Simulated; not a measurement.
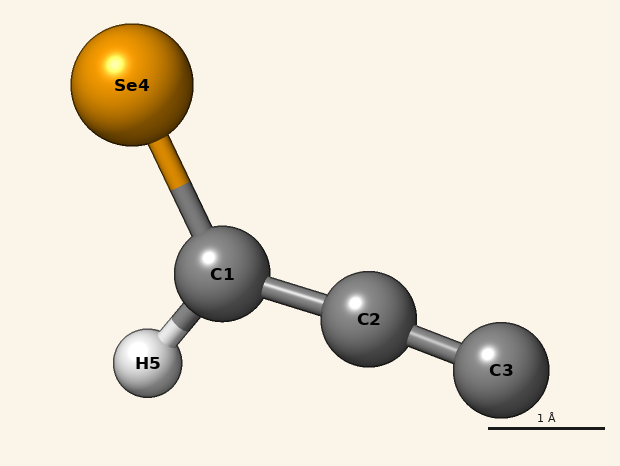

The atoms are numbered. State: charge −1, singlet. The geometry was computed by an optimisation with PBE0-D4/def2-TZVPD. No frequency run is at hand to confirm it as a minimum.

What are the angles C2–C1–Se4, C2–C1–H5, Se4–C1–H5, C1–C2–C3?

| angle | degrees |
| --- | --- |
| C2–C1–Se4 | 129.2 |
| C2–C1–H5 | 116.1 |
| Se4–C1–H5 | 114.7 |
| C1–C2–C3 | 176.0 |

Time and hardware: a run of the PBE0-D4/def2-TZVPD calculation behind this took 54 s (wall time) on 2 threads of Intel Xeon Platinum 8259CL. Shared host; development build.
